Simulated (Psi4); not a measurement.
# BHLYP/cc-pVTZ run of H2O3 (trioxidane)

Aim: the energy change on altering one bond length of H2O3 (trioxidane) at BHLYP/cc-pVTZ, from 2 runs. 

Program for the calculation: Psi4 1.11.

1 further run of the same task is left out (set aside as unsound or not needed).

## Step 1: The system as given

The species is H2O3 (5 atoms), meant as a singlet with charge 0. SMILES: `OOO`. Geometry: relaxed at PBE0-D4/def2-TZVP. This is a higher conformer, about 11 kJ/mol above the lowest found by a separate search.

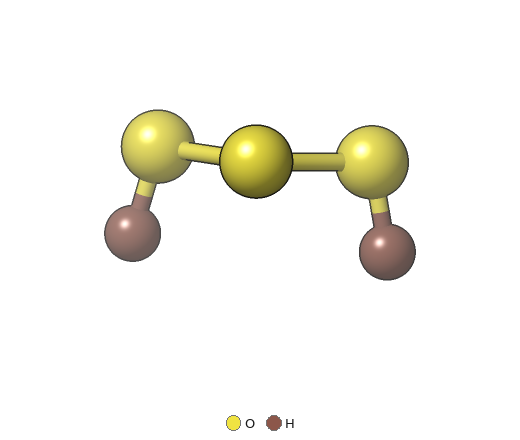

Viewed from a chosen angle; oxygen yellow, hydrogen brown.

## Step 2: Energy and forces at BHLYP/cc-pVTZ

input.in reads:

```
memory 1.6 GB

molecule molecule1 {
  0 1
  O     -1.82985960    -1.32275160    -0.27614568
  O     -0.25256190    -0.08235426     1.45554265
  O      2.21681882    -0.12632819     0.49336970
  H     -2.47631601     0.05329028    -1.29482144
  H      2.34189979     1.47814377    -0.37792633
  units bohr
  symmetry c1
}

set basis cc-pVTZ
set puream true
set e_convergence 1e-09
set d_convergence 1e-08
set scf_type pk
set dft_radial_points 99
set dft_spherical_points 590

E, wfn = gradient('bhhlyp', return_wfn=True)
```

Started as:

```sh
$ psi4 input.in input.out -n 1
```

input.out:

```text
Psi4 1.11 release

gradient() will perform analytic gradient computation.

   => Loading Basis Set <=

    Name: CC-PVTZ
    Role: ORBITAL
    Keyword: BASIS

         ---------------------------------------------------------
                                   SCF
                              RKS Reference
                        1 Threads,   1525 MiB Core
         ---------------------------------------------------------

  ==> Geometry <==

    Molecular point group: c1
    Full point group: C1

    Geometry (in Bohr), charge = 0, multiplicity = 1:

       Center              X                  Y                   Z               Mass
    ------------   -----------------  -----------------  -----------------  -----------------
         O           -1.870143395170    -0.863720430371    -0.777540189580    15.994914619570
         O           -0.292845695170     0.376676909629     0.954148140420    15.994914619570
         O            2.176535024830     0.332702979629    -0.008024809580    15.994914619570
         H           -2.516599805170     0.512321449629    -1.796215949580     1.007825032230
         H            2.301615994830     1.937174939629    -0.879320839580     1.007825032230

  Running in c1 symmetry.

  Rotational constants: A =      1.83546  B =      0.36226  C =      0.32157 [cm^-1]
  Rotational constants: A =  55025.69833  B =  10860.39967  C =   9640.42692 [MHz]
  Nuclear repulsion =   79.855181649883264

  Charge       = 0
  Multiplicity = 1
  Electrons    = 26
  Nalpha       = 13
  Nbeta        = 13

  ==> Algorithm <==

  SCF Algorithm Type is PK.
  DIIS enabled.
  MOM disabled.
  Fractional occupation disabled.
  Guess Type is SAD.
  Energy threshold   = 1.00e-09
  Density threshold  = 1.00e-08
  Integral threshold = 1.00e-12

  ==> Primary Basis <==

  Basis Set: CC-PVTZ
    Blend: CC-PVTZ
    Number of shells: 42
    Number of basis functions: 118
    Number of Cartesian functions: 135
    Spherical Harmonics?: true
    Max angular momentum: 3

  ==> DFT Potential <==

   => LibXC <=

    Version 7.1.2

   => Composite Functional: BHANDHLYP <=

    BHandHLYP Hyb-GGA Exchange-Correlation Functional

    Defined through Gaussian implementation.

    Deriv               =              1
    GGA                 =           TRUE
    Meta                =          FALSE

    Exchange Hybrid     =           TRUE
    MP2 Hybrid          =          FALSE

   => Exchange Functionals <=

    0.5000         Becke 88

   => Exact (HF) Exchange <=

    0.5000               HF

   => Correlation Functionals <=

    1.0000   Lee, Yang & Parr

   => LibXC Density Thresholds  <==

    XC_HYB_GGA_XC_BHANDHLYP:  1.00E-15

   => Molecular Quadrature <=

    Radial Scheme          =       TREUTLER
    Pruning Scheme         =           NONE
    Nuclear Scheme         =       TREUTLER

    Blocking Scheme        =         OCTREE
    BS radius alpha        =              1
    Pruning alpha          =              1
    Radial Points          =             99
    Spherical Points       =            590
    Total Points           =         281715
    Total Blocks           =           2105
    Max Points             =            256
    Max Functions          =            118
    Weights Tolerance      =       1.00E-15

  ==> Integral Setup <==

  Using in-core PK algorithm.
   Calculation information:
      Number of atoms:                   5
      Number of AO shells:              42
      Number of primitives:             94
      Number of atomic orbitals:       135
      Number of basis functions:       118

      Integral cutoff                 1.00e-12
      Number of threads:                 1

  Performing in-core PK
  Using 49301462 doubles for integral storage.
  We computed 406471 shell quartets total.
  Whereas there are 408156 unique shell quartets.

  ==> DiskJK: Disk-Based J/K Matrices <==

    J tasked:                  Yes
    K tasked:                  Yes
    wK tasked:                  No
    Memory [MiB]:             1029
    Schwarz Cutoff:          1E-12

  Cached 12.5% of DFT collocation blocks in 0.096 [GiB].

  Minimum eigenvalue in the overlap matrix is 2.5247986218E-03.
  Reciprocal condition number of the overlap matrix is 5.0021859094E-04.
    Using symmetric orthogonalization.

  ==> Pre-Iterations <==

  SCF Guess: Superposition of Atomic Densities via on-the-fly atomic UHF (no occupation information).

   -------------------------
    Irrep   Nso     Nmo
   -------------------------
     A        118     118
   -------------------------
    Total     118     118
   -------------------------

  ==> Iterations <==

                        Total Energy        Delta E     RMS |[F,P]|

   @RKS iter SAD:  -225.95480195231949   -2.25955e+02   0.00000e+00
   @RKS iter   1:  -226.55778160437632   -6.02980e-01   4.46552e-03 ADIIS/DIIS
   @RKS iter   2:  -226.54633482553783    1.14468e-02   4.94398e-03 ADIIS/DIIS
   @RKS iter   3:  -226.64968232885880   -1.03348e-01   8.43817e-04 ADIIS/DIIS
   @RKS iter   4:  -226.65269678235038   -3.01445e-03   2.21824e-04 ADIIS/DIIS
   @RKS iter   5:  -226.65292983043892   -2.33048e-04   4.35766e-05 DIIS
   @RKS iter   6:  -226.65294348526058   -1.36548e-05   8.44913e-06 DIIS
   @RKS iter   7:  -226.65294424829125   -7.63031e-07   1.88153e-06 DIIS
   @RKS iter   8:  -226.65294430207743   -5.37862e-08   3.77801e-07 DIIS
   @RKS iter   9:  -226.65294430546868   -3.39125e-09   1.06468e-07 DIIS
   @RKS iter  10:  -226.65294430564069   -1.72008e-10   6.23423e-08 DIIS
   @RKS iter  11:  -226.65294430566396   -2.32774e-11   2.69905e-08 DIIS
   @RKS iter  12:  -226.65294430566919   -5.22959e-12   3.49885e-09 DIIS
  Energy and wave function converged.

  ==> Post-Iterations <==

   Electrons on quadrature grid:
      Ntotal   =   26.0000000525 ; deviation = 5.247e-08

    Orbital Energies [Eh]
    ---------------------

    Doubly Occupied:

       1A    -19.813787     2A    -19.757797     3A    -19.757785
       4A     -1.347640     5A     -1.176550     6A     -0.962630
       7A     -0.647591     8A     -0.636892     9A     -0.566649
      10A     -0.521179    11A     -0.409819    12A     -0.406600
      13A     -0.383270

    Virtual:

      14A      0.044151    15A      0.080772    16A      0.094965
      17A      0.174645    18A      0.434007    19A      0.444228
      20A      0.528814    21A      0.554962    22A      0.566217
      23A      0.595380    24A      0.634125    25A      0.638424
      26A      0.703715    27A      0.732549    28A      0.761234
      29A      0.770983    30A      0.773802    31A      0.864656
      32A      0.879606    33A      1.008135    34A      1.184713
      35A      1.285752    36A      1.317108    37A      1.413575
      38A      1.481610    39A      1.529843    40A      1.541893
      41A      1.816120    42A      1.846000    43A      1.867071
      44A      1.925335    45A      1.956706    46A      2.014668
      47A      2.025848    48A      2.186474    49A      2.238938
      50A      2.278698    51A      2.376149    52A      2.394968
      53A      2.671706    54A      2.694662    55A      3.286541
      56A      3.287159    57A      3.331583    58A      3.359500
      59A      3.475157    60A      3.505831    61A      3.593911
      62A      3.604583    63A      3.722112    64A      3.744667
      65A      3.786111    66A      3.804948    67A      3.821520
      68A      3.864924    69A      3.892475    70A      4.070949
      71A      4.073185    72A      4.202240    73A      4.226273
      74A      4.440222    75A      4.446826    76A      4.522233
      77A      4.669912    78A      4.767212    79A      4.849625
      80A      4.922335    81A      5.005189    82A      5.024088
      83A      5.175269    84A      5.200390    85A      5.258837
      86A      5.293026    87A      5.506906    88A      5.702289
      89A      5.863222    90A      6.036563    91A      6.048156
      92A      6.283865    93A      6.378333    94A      6.378553
      95A      6.447409    96A      6.454996    97A      6.496490
      98A      6.509094    99A      6.536591   100A      6.560349
     101A      6.672209   102A      6.721077   103A      6.741151
     104A      6.759564   105A      6.852103   106A      6.876730
     107A      7.007954   108A      7.065556   109A      7.112825
     110A      7.281260   111A      7.296279   112A      7.298428
     113A      7.642807   114A      7.729465   115A      7.836019
     116A      9.424662   117A     11.244804   118A     11.252730

    Final Occupation by Irrep:
              A
    DOCC [    13 ]
    NA   [    13 ]
    NB   [    13 ]

  @RKS Final Energy:  -226.65294430566919

   => Energetics <=

    Nuclear Repulsion Energy =             79.8551816498832636
    One-Electron Energy =                -470.4086918015019592
    Two-Electron Energy =                 177.5577772006160728
    DFT Exchange-Correlation Energy =     -13.6572113546665648
    Empirical Dispersion Energy =           0.0000000000000000
    VV10 Nonlocal Energy =                  0.0000000000000000
    Total Energy =                       -226.6529443056691946

Computation Completed

Properties will be evaluated at   0.000000,   0.000000,   0.000000 [a0]

Properties computed using the SCF density matrix

 Multipole Moments:

 ------------------------------------------------------------------------------------
     Multipole            Electronic (a.u.)      Nuclear  (a.u.)        Total (a.u.)
 ------------------------------------------------------------------------------------

 L = 1.  Multiply by 2.5417464519 to convert [e a0] to [Debye]
 Dipole X            :         -0.0528964           -0.1066163           -0.1595127
 Dipole Y            :         -0.1834764            1.2147721            1.0312956
 Dipole Z            :          0.5629600           -1.3268717           -0.7639116
 Magnitude           :                                                    1.2932811

 ------------------------------------------------------------------------------------

	total time  =         27 seconds =       0.45 minutes

         ------------------------------------------------------------
                                   SCF GRAD
         ------------------------------------------------------------

  ==> Geometry <==

    Molecular point group: c1
    Full point group: C1

    Geometry (in Bohr), charge = 0, multiplicity = 1:

       Center              X                  Y                   Z               Mass
    ------------   -----------------  -----------------  -----------------  -----------------
         O           -1.870143395170    -0.863720430371    -0.777540189580    15.994914619570
         O           -0.292845695170     0.376676909629     0.954148140420    15.994914619570
         O            2.176535024830     0.332702979629    -0.008024809580    15.994914619570
         H           -2.516599805170     0.512321449629    -1.796215949580     1.007825032230
         H            2.301615994830     1.937174939629    -0.879320839580     1.007825032230

  Nuclear repulsion =   79.855181649883264

  ==> Basis Set <==

  Basis Set: CC-PVTZ
    Blend: CC-PVTZ
    Number of shells: 42
    Number of basis functions: 118
    Number of Cartesian functions: 135
    Spherical Harmonics?: true
    Max angular momentum: 3

  ==> DirectJKGrad: Integral-Direct SCF Gradients <==

    Gradient:                    1
    J tasked:                  Yes
    K tasked:                  Yes
    wK tasked:                  No
    Integrals threads:           1
    Schwarz Cutoff:          1E-12

  ==> DFT Potential <==

   => LibXC <=

    Version 7.1.2

   => Composite Functional: BHANDHLYP <=

    BHandHLYP Hyb-GGA Exchange-Correlation Functional

    Defined through Gaussian implementation.

    Deriv               =              1
    GGA                 =           TRUE
    Meta                =          FALSE

    Exchange Hybrid     =           TRUE
    MP2 Hybrid          =          FALSE

   => Exchange Functionals <=

    0.5000         Becke 88

   => Exact (HF) Exchange <=

    0.5000               HF

   => Correlation Functionals <=

    1.0000   Lee, Yang & Parr

   => LibXC Density Thresholds  <==

    XC_HYB_GGA_XC_BHANDHLYP:  1.00E-15

   => Molecular Quadrature <=

    Radial Scheme          =       TREUTLER
    Pruning Scheme         =           NONE
    Nuclear Scheme         =       TREUTLER

    Blocking Scheme        =         OCTREE
    BS radius alpha        =              1
    Pruning alpha          =              1
    Radial Points          =             99
    Spherical Points       =            590
    Total Points           =         281715
    Total Blocks           =           2105
    Max Points             =            256
    Max Functions          =            118
    Weights Tolerance      =       1.00E-15

  -Total Gradient:
     Atom            X                  Y                   Z
    ------   -----------------  -----------------  -----------------
       1       -0.001648596301    -0.013124613154     0.002230789838
       2       -0.002216009966     0.003297195869     0.006483344144
       3        0.007446294248    -0.010447214203     0.003951458387
       4       -0.004200588214     0.009419982089    -0.006792319167
       5        0.000619121657     0.010853359364    -0.005872423645

	total time  =         14 seconds =       0.23 minutes

    Psi4 run time: 0:00:41.41
```

Wall time 43 s (1 thread of AMD EPYC 7R43 (Zen 3), shared host); peak memory 0.7 GiB.

[end of part 1 of 2]
